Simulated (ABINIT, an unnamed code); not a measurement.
# HfO2 (P-3m1): zone-centre phonons, part 2 of 3

Aim: the zone-centre modes of HfO2 (P-3m1).

ABINIT 10.8.3; DFT LDA, scalar-relativistic, plane waves, PseudoDojo norm-conserving pseudopotentials.

So far. Step 4 (Relaxing the cell and atoms): The volume changes by -0.1 % in this run and stands -0.8 % from the first cell. Step 5 (Ground state): The cell stands at -0.95 GPa: the relaxation ran with a smoothed and higher cutoff and on another k mesh. The relaxed cell has a = 3.177, c = 4.558 Å (conventional setting).

The structure was built from a prototype and need not be the compound's stable phase.

### 6. Empty bands

Empty bands on the ground state's density check that the gap assumed so far is there in this cell.

Input file gap.abi:

```
# empty bands on the ground state's density
iscf -2
getden_filepath "gso_DEN"
tolwfr 1.0d-12
nbdbuf 2
prtwf 0

# basis, mesh and filling
ecut 36.0
ngkpt 9 9 4
nshiftk 1
shiftk 0.0 0.0 0.0
istwfk *1
occopt 1
nband 16
nstep 100
diemac 9.0
prtebands 0
prtgsr 0
useylm 1

# cell and atoms
acell 3*1.0 Angstrom
rprim 
    3.177008018 0.0 0.0
    -1.588504009 2.751369652 0.0
    0.0 0.0 4.558193813
ntypat 2
znucl 72 8
natom 3
typat 1 2 2
xred 
    0.0 0.0 0.0
    1/3 2/3 0.2071071478
    2/3 1/3 0.7928928522
pp_dirpath "./pseudo"
pseudos "Hf.upf, O.upf"
```

Command:

```console
OMP_NUM_THREADS=1 mpirun -n 8 abinit gap.abi > gap.log
```

Numbers of over 12 decimals in the logs are rounded to 6 here.

gap.abo, the main output file:

```text
[banners, grids, parts of the stress and lines that vanish by symmetry left out]
- input  file    -> gap.abi
- output file    -> gap.abo
- root for input  files -> gapi
[...]
Symmetries : space group P-3 m 1 (#164); Bravais hP (primitive hexag.)
[...]
mpw =        2794          nfft =       62208          nkpt =          43
[...]
== DATASET  1 ==================================================================
[...]
cutoff_energies: {ecut:  36.0, pawecutdg:  -1.0, }
[...]
-outvars: echo values of variables after computation
            acell      1.8897261259E+00  1.8897261259E+00  1.8897261259E+00 Bohr
================================================================================
```

This step gave:

```
gap on the k-mesh : 4.559 eV
```

In this cell the gap on the mesh is 4.6 eV, indirect (smallest direct 5.1 eV), so fixed occupations hold.

### 7. Linear response at Γ

The derivative of the wavefunctions by k comes first, since the response to a field is built on it; then the field and the displacements that symmetry doesn't supply are solved at q = 0.

It reads the wavefunctions written in step 5.

Input file dfpt_gamma.abi:

```
ndtset 2

# common to the responses
getwfk_filepath "gso_WFK"
kptopt 2
nqpt 1
qpt 0.0 0.0 0.0
asr 0
chneut 0

# d/dk
rfelfd1 2
rfdir1 1 1 1
iscf1 -3
tolwfr1 1.0d-20

# displacements, field
rfphon2 1
rfatpol2 1 3
rfdir2 1 1 1
rfelfd2 3
getddk2 1
tolvrs2 1.0d-10
prtwf2 0

# basis, mesh and filling
ecut 36.0
ngkpt 9 9 4
nshiftk 1
shiftk 0.0 0.0 0.5
istwfk *1
occopt 1
nband 12
nstep 100
diemac 9.0
prtebands 0
prtgsr 0
useylm 1

# cell and atoms
acell 3*1.0 Angstrom
rprim 
    3.177008018 0.0 0.0
    -1.588504009 2.751369652 0.0
    0.0 0.0 4.558193813
ntypat 2
znucl 72 8
natom 3
typat 1 2 2
xred 
    0.0 0.0 0.0
    1/3 2/3 0.2071071478
    2/3 1/3 0.7928928522
pp_dirpath "./pseudo"
pseudos "Hf.upf, O.upf"
```

Command:

```console
OMP_NUM_THREADS=1 mpirun -n 8 abinit dfpt_gamma.abi > dfpt_gamma.log
```

dfpt_gamma.abo, the main output file:

```text
[banners, grids, parts of the stress and lines that vanish by symmetry left out]
- input  file    -> dfpt_gamma.abi
- output file    -> dfpt_gamma.abo
- root for input  files -> dfpt_gammai
[...]
DATASET    1 : space group P-3 m 1 (#164); Bravais hP (primitive hexag.)
[...]
nfft =       62208          nkpt =         162
[...]
DATASET    2 : space group P-3 m 1 (#164); Bravais hP (primitive hexag.)
[...]
nfft =       62208          nkpt =         162
[...]
== DATASET  1 ==================================================================
[...]
cutoff_energies: {ecut:  36.0, pawecutdg:  -1.0, }
[...]
-  8.00000   6.00000  201201                  znucl, zion, pspdat
[...]
Perturbation : derivative vs k along direction   1
[...]
-ETOT  1  -36.659756833406     -3.666E+01 3.984E-01 0.000E+00
 ETOT  2  -36.830906537917     -1.711E-01 8.514E-03 0.000E+00
 ETOT  3  -36.833881953740     -2.975E-03 1.342E-04 0.000E+00
 ETOT  4  -36.833957283030     -7.533E-05 4.936E-06 0.000E+00
 ETOT  5  -36.833959612840     -2.330E-06 2.693E-07 0.000E+00
[...]
At SCF step   16   max residual=  9.99E-21 < tolwfr=  1.00E-20 =>converged.
[...]
Perturbation : derivative vs k along direction   2
[...]
-ETOT  1  -36.660281790838     -3.666E+01 3.984E-01 0.000E+00
[...]
At SCF step   16   max residual=  9.99E-21 < tolwfr=  1.00E-20 =>converged.
[...]
Perturbation : derivative vs k along direction   3
[...]
-ETOT  1  -13.373179084837     -1.337E+01 6.125E-02 0.000E+00
[...]
At SCF step   15   max residual=  1.00E-20 < tolwfr=  1.00E-20 =>converged.
[...]
1        1       1.2092195094    0.0000000000
     1        2      -0.4188859255   -0.0000000000
     1        3       0.0000000000    0.0000000000
     2        1      -0.4188859255   -0.0000000000
     2        2       0.7255317057    0.0000000000
     2        3       0.0000000000    0.0000000000
     3        1       0.0000000000    0.0000000000
     3        2       0.0000000000    0.0000000000
     3        3       0.5950219240   -0.0000000000
[...]
== DATASET  2 ==================================================================
[...]
cutoff_energies: {ecut:  36.0, pawecutdg:  -1.0, }
[...]
Perturbation : displacement of atom   1   along direction   1
[...]
-ETOT  1   4.637910     -1.243E+03 5.197E+00 1.396E+02
[...]
At SCF step   10       vres2   =  1.98E-12 < tolvrs=  1.00E-10 =>converged.
[...]
Perturbation : displacement of atom   1   along direction   3
[...]
-ETOT  1   17.992671928025     -2.888E+03 1.075E+01 3.495E+03
[...]
At SCF step   13       vres2   =  6.63E-12 < tolvrs=  1.00E-10 =>converged.
[...]
Perturbation : displacement of atom   2   along direction   1
[...]
-ETOT  1   8.346606     -2.163E+03 1.599E+00 3.102E+03
[...]
At SCF step   12       vres2   =  4.48E-12 < tolvrs=  1.00E-10 =>converged.
[...]
Perturbation : displacement of atom   2   along direction   3
[...]
-ETOT  1   17.760328151354     -4.516E+03 1.896E+00 1.498E+04
[...]
At SCF step   14       vres2   =  1.29E-11 < tolvrs=  1.00E-10 =>converged.
[...]
Perturbation : homogeneous electric field along direction   1
[...]
-ETOT  1  -114.65243994204     -1.147E+02 1.551E+00 3.678E+03
[...]
At SCF step   12       vres2   =  9.91E-11 < tolvrs=  1.00E-10 =>converged.
[...]
Perturbation : homogeneous electric field along direction   3
[...]
-ETOT  1 -0.980045     -9.800E-01 3.326E-01 1.051E+05
[...]
ETOT 10  -19.308190043674     -5.635E-10 2.253E-11 1.241E-07
 ETOT 11  -19.308190043702     -2.824E-11 1.720E-12 9.700E-11
 At SCF step   11       vres2   =  9.70E-11 < tolvrs=  1.00E-10 =>converged.
[...]
Dielectric tensor, in cartesian coordinates,
[...]
1    5   1    5         4.7373716586        -0.0000000000
   1    5   2    5        -0.0000000000        -0.0000000000
   1    5   3    5        -0.0000000000        -0.0000000000
   2    5   1    5        -0.0000000000        -0.0000000000
   2    5   2    5         4.7373716597        -0.0000000000
   2    5   3    5        -0.0000000000        -0.0000000000
   3    5   1    5        -0.0000000000        -0.0000000000
   3    5   2    5        -0.0000000000        -0.0000000000
   3    5   3    5         2.6959707537        -0.0000000000
  Effective charges, in cartesian coordinates,
[...]
1    1   1    5         6.1054440973         0.0000000000
   2    1   1    5         0.0000000000         0.0000000000
   3    1   1    5         0.0000000000         0.0000000000
   1    2   1    5        -3.0532605646         0.0000000000
   2    2   1    5        -0.0000000000         0.0000000000
[...]
Effective charges, in cartesian coordinates,
[...]
2    5   1    3         0.0000000000         0.0000000000
   3    5   1    3         0.0000000000         0.0000000000
   1    5   2    3         0.0000000000         0.0000000000
   2    5   2    3        -3.0532606335         0.0000000000
   3    5   2    3         0.0000000000         0.0000000000
   1    5   3    3         0.0000000000         0.0000000000
   2    5   3    3         0.0000000000         0.0000000000
   3    5   3    3        -1.2482354847         0.0000000000
  Phonon wavevector (reduced coordinates) :  0.00000  0.00000  0.00000
 Phonon energies in Hartree :
[...]
Phonon frequencies in cm-1    :
-  1.229424E+00  1.229424E+00  2.946932E+00  3.030767E+02  3.030767E+02
-  4.442169E+02  5.510294E+02  5.510294E+02  5.734168E+02
  Phonon at Gamma, with non-analyticity in the
[...]
Phonon energies in Hartree :
[...]
Phonon frequencies in cm-1    :
-  1.229424E+00  1.229444E+00  2.946932E+00  3.030767E+02  4.442169E+02
-  5.510294E+02  5.510294E+02  5.734168E+02  6.708892E+02
  Phonon at Gamma, with non-analyticity in the
[...]
Phonon energies in Hartree :
[...]
Phonon frequencies in cm-1    :
-  1.229424E+00  1.229443E+00  2.946932E+00  3.030767E+02  4.442169E+02
-  5.510294E+02  5.510294E+02  5.734168E+02  6.708892E+02
  Phonon at Gamma, with non-analyticity in the
[...]
Phonon energies in Hartree :
[...]
Phonon frequencies in cm-1    :
-  1.229424E+00  1.229424E+00  2.946933E+00  3.030767E+02  3.030767E+02
-  5.500329E+02  5.510294E+02  5.510294E+02  5.734168E+02
[...]
fcart2     0.0000000000E+00  0.0000000000E+00  0.0000000000E+00
           strten2     0.0000000000E+00  0.0000000000E+00  0.0000000000E+00
================================================================================
```

Numbers from this step:

| Quantity | Value |
| --- | --- |
| miss of the charge sum rule | 0.001077 e |
| largest acoustic frequency at the zone centre before the sum rule | 2.95 cm⁻¹ |
| highest optical zone-centre mode (no LO-TO term) | 573.4 cm⁻¹ |
| lowest optical zone-centre mode | 303.1 cm⁻¹ |
| mean high-frequency dielectric constant | 4.057 |
| largest Born charge in size (third of the trace) | 4.902 e |

Born charge (rows field, columns displacement), before the sum rule (e), principal values of the symmetric part by kind of site:

```csv
atom,atoms with these values,low,middle,high,mean
Hf1,1,2.50,6.11,6.11,4.90
O2,2,-3.05,-3.05,-1.25,-2.45
```

In full for Hf1:

```
6.11 0.00 0.00
0.00 6.11 0.00
0.00 0.00 2.50
```

High-frequency dielectric tensor:

```
4.74 0.00 0.00
0.00 4.74 0.00
0.00 0.00 2.70
```

The acoustic modes at Γ come out as far as 3.0 cm⁻¹ from zero, where they should vanish, a small numerical error; the Born charges miss their sum rule by 0.0011 e, which is good.

### 8. Modes with the sum rule

anaddb reads the merged derivatives, imposes the acoustic sum rule and charge neutrality, and adds the LO-TO term along chosen directions.

Input file anaddb.abi:

```
ddb_filepath "gamma_DDB"
output_file "anaddb.abo"
outdata_prefix "anaddb"
asr 1
chneut 1
enunit 2
eivec 1
nph1l 1
qph1l 0.0 0.0 0.0 1.0
dieflag 1
nph2l 3
qph2l 
    1.0 0.0 0.0 0.0
    0.0 0.0 1.0 0.0
    1.0 1.0 1.0 0.0
```

Input file mrgddb.in:

```
gamma_DDB
merged
2
dfpt_gammao_DS2_DDB
gso_DDB
```

Command:

```console
mrgddb < mrgddb.in > mrgddb.log
OMP_NUM_THREADS=1 anaddb anaddb.abi > anaddb.log
```

anaddb.abo, the main output file:

```text
[banners, grids, parts of the stress and lines that vanish by symmetry left out]
-outvars_anaddb: echo values of input variables ----------------------

 Flags :
[...]
Dielectric Tensor and Effective Charges
[...]
Effective charge tensors after
[...]
Phonon wavevector (reduced coordinates) :  0.00000  0.00000  0.00000
 Phonon energies in Hartree :
[...]
Phonon energies in meV     :
-  0.000000E+00  0.000000E+00  0.000000E+00  3.757504E+01  3.757504E+01
-  5.506914E+01  6.831785E+01  6.831785E+01  7.108848E+01
 Phonon frequencies in cm-1    :
-  0.000000E+00  0.000000E+00  0.000000E+00  3.030632E+02  3.030632E+02
-  4.441626E+02  5.510206E+02  5.510206E+02  5.733672E+02
 Phonon frequencies in Thz     :
-  0.000000E+00  0.000000E+00  0.000000E+00  9.085605E+00  9.085605E+00
-  1.331566E+01  1.651918E+01  1.651918E+01  1.718912E+01
 Phonon energies in Kelvin  :
-  0.000000E+00  0.000000E+00  0.000000E+00  4.360403E+02  4.360403E+02
-  6.390508E+02  7.927957E+02  7.927957E+02  8.249475E+02
[...]
-  1  0.00000000E+00  0.00000000E+00  1.61437883E-03
-     0.00000000E+00  0.00000000E+00  0.00000000E+00
-  2  0.00000000E+00  0.00000000E+00  1.61437880E-03
-     0.00000000E+00  0.00000000E+00  0.00000000E+00
-  3  0.00000000E+00  0.00000000E+00  1.61437880E-03
-     0.00000000E+00  0.00000000E+00  0.00000000E+00
[...]
-  1  0.00000000E+00 -1.61437880E-03  0.00000000E+00
-     0.00000000E+00  0.00000000E+00  0.00000000E+00
-  2  0.00000000E+00 -1.61437891E-03  0.00000000E+00
-     0.00000000E+00  0.00000000E+00  0.00000000E+00
-  3  0.00000000E+00 -1.61437891E-03  0.00000000E+00
-     0.00000000E+00  0.00000000E+00  0.00000000E+00
[...]
-  1  1.61437881E-03  0.00000000E+00  0.00000000E+00
-     0.00000000E+00  0.00000000E+00  0.00000000E+00
-  2  1.61437891E-03  0.00000000E+00  0.00000000E+00
-     0.00000000E+00  0.00000000E+00  0.00000000E+00
-  3  1.61437891E-03  0.00000000E+00  0.00000000E+00
-     0.00000000E+00  0.00000000E+00  0.00000000E+00
[...]
-  1  0.00000000E+00 -6.83542272E-04  0.00000000E+00
-     0.00000000E+00  0.00000000E+00  0.00000000E+00
[...]
-     0.00000000E+00  0.00000000E+00  0.00000000E+00
[...]
-     0.00000000E+00  0.00000000E+00  0.00000000E+00
[...]
-     0.00000000E+00  0.00000000E+00  0.00000000E+00
[...]
-     0.00000000E+00  0.00000000E+00  0.00000000E+00
[...]
-     1         -0.000000    -0.000000     0.000000     0.000000
-     2         -0.000000     0.000000     0.000000     0.000000
-     3         -0.000000    -0.000000    -0.000000     0.000000
-     4          0.000008    -5.051044    -0.000000     5.051044
-     5          5.051044     0.000008    -0.000000     5.051044
[...]
-     7         -0.000000     0.000000     0.000000     0.000000
-     8         -0.000000    -0.000000     0.000000     0.000000
[...]
-   1     Real    0.0000E+00  0.0000E+00  0.0000E+00  0.0000E+00  0.0000E+00  0.0000E+00  0.0000E+00
[...]
-   2     Real    0.0000E+00  0.0000E+00  0.0000E+00  0.0000E+00  0.0000E+00  0.0000E+00  0.0000E+00
[...]
-   3     Real    0.0000E+00  0.0000E+00  0.0000E+00  0.0000E+00  0.0000E+00  0.0000E+00  0.0000E+00
[...]
-   4     Real    0.0000E+00  7.5371E-04  0.0000E+00 -1.1431E-09  0.0000E+00  0.0000E+00  7.5371E-04
[...]
-   5     Real    7.5371E-04  0.0000E+00  0.0000E+00  1.1431E-09  0.0000E+00  0.0000E+00  7.5371E-04
[...]
-   7     Real    0.0000E+00  0.0000E+00  0.0000E+00  0.0000E+00  0.0000E+00  0.0000E+00  0.0000E+00
[...]
-   8     Real    0.0000E+00  0.0000E+00  0.0000E+00  0.0000E+00  0.0000E+00  0.0000E+00  0.0000E+00
[...]
Phonon at Gamma, with non-analyticity in the
[...]
Phonon energies in Hartree :
[...]
Phonon energies in meV     :
-  0.000000E+00  0.000000E+00  0.000000E+00  3.757504E+01  5.506914E+01
[...]
Phonon frequencies in cm-1    :
-  0.000000E+00  0.000000E+00  0.000000E+00  3.030632E+02  4.441626E+02
[...]
Phonon frequencies in Thz     :
-  0.000000E+00  0.000000E+00  0.000000E+00  9.085605E+00  1.331566E+01
[...]
Phonon energies in Kelvin  :
-  0.000000E+00  0.000000E+00  0.000000E+00  4.360403E+02  6.390508E+02
[...]
Phonon at Gamma, with non-analyticity in the
[...]
Phonon energies in Hartree :
[...]
Phonon energies in meV     :
-  0.000000E+00  0.000000E+00  0.000000E+00  3.757504E+01  3.757504E+01
[...]
Phonon frequencies in cm-1    :
-  0.000000E+00  0.000000E+00  0.000000E+00  3.030632E+02  3.030632E+02
[...]
Phonon frequencies in Thz     :
-  0.000000E+00  0.000000E+00  0.000000E+00  9.085605E+00  9.085605E+00
[...]
Phonon energies in Kelvin  :
-  0.000000E+00  0.000000E+00  0.000000E+00  4.360403E+02  4.360403E+02
[...]
Phonon at Gamma, with non-analyticity in the
[...]
Phonon energies in Hartree :
[...]
Phonon energies in meV     :
-  0.000000E+00  0.000000E+00  0.000000E+00  3.757504E+01  5.339931E+01
[...]
Phonon frequencies in cm-1    :
-  0.000000E+00  0.000000E+00  0.000000E+00  3.030632E+02  4.306945E+02
[...]
Phonon frequencies in Thz     :
-  0.000000E+00  0.000000E+00  0.000000E+00  9.085605E+00  1.291190E+01
[...]
Phonon energies in Kelvin  :
-  0.000000E+00  0.000000E+00  0.000000E+00  4.360403E+02  6.196733E+02
[...]
-  2  1.61437887E-03  0.00000000E+00  0.00000000E+00
-     0.00000000E+00  0.00000000E+00  0.00000000E+00
-  3  1.61437887E-03  0.00000000E+00  0.00000000E+00
-     0.00000000E+00  0.00000000E+00  0.00000000E+00
[...]
-  1  0.00000000E+00  0.00000000E+00  0.00000000E+00
-     0.00000000E+00  0.00000000E+00  0.00000000E+00
-  2  0.00000000E+00  4.14050299E-03  0.00000000E+00
-     0.00000000E+00  0.00000000E+00  0.00000000E+00
-  3  0.00000000E+00 -4.14050299E-03  0.00000000E+00
-     0.00000000E+00  0.00000000E+00  0.00000000E+00
[...]
-  1  0.00000000E+00  0.00000000E+00  0.00000000E+00
-     0.00000000E+00  0.00000000E+00  0.00000000E+00
-  2  4.14050299E-03  0.00000000E+00  0.00000000E+00
-     0.00000000E+00  0.00000000E+00  0.00000000E+00
-  3 -4.14050299E-03  0.00000000E+00  0.00000000E+00
-     0.00000000E+00  0.00000000E+00  0.00000000E+00
[...]
Direction                     Dielectric constant
[...]
0.00000   0.00000   1.00000      4.13332090
   1.00000   1.00000   1.00000     16.85206538
-
```

This step gave:

* mean static dielectric constant: 16.85
* highest mode moved by the LO-TO term: 670.8 cm⁻¹

No LO-TO term; unit eigenvectors of the mass-weighted matrix, from anaddb's displacements. The modes at Γ (shares of kinetic energy by element, %):

```csv
mode,frequency (cm⁻¹),Hf %,O %
1,0.0,85,15
2,0.0,85,15
3,0.0,85,15
4,303.1,15,85
5,303.1,15,85
6,444.2,15,85
7,551.0,0,100
8,551.0,0,100
9,573.4,0,100
```

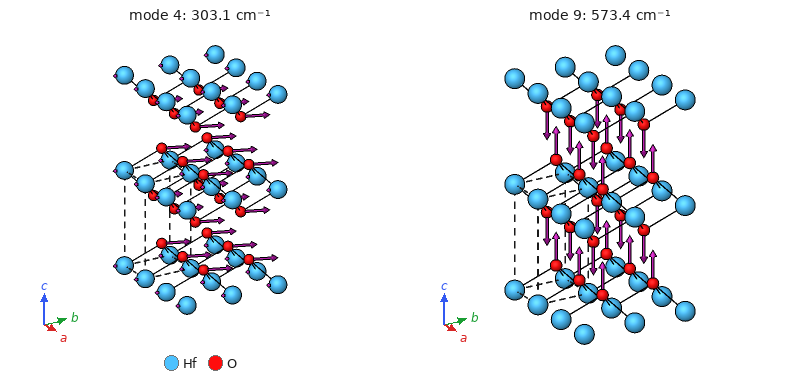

Displacement patterns of modes 4 and 9 at Γ; arrows are exaggerated. Bonds to atoms that aren't drawn are left out. 3×2×2 cells are drawn. Some periodic images of atoms are drawn too.

Static dielectric tensor (ions relaxed, fixed cell):

```
23.21  0.00  0.00
 0.00 23.21  0.00
 0.00  0.00  4.13
```

The rule moves no optical mode by more than 0.1 cm⁻¹.

(Part 2 of 3 ends here.)

[Host names and launcher messages were left out of these logs when they were recorded.]

[Logs are printed without paths, hosts, clocks, repeated set-up lines and the standing remarks that a program may print on its own settings, such as how far it seeks lower states.]

[Hosts, paths, dates, database ids (printed as entryN), source tags and the programs' standing remarks are cut or masked in the printed files.]
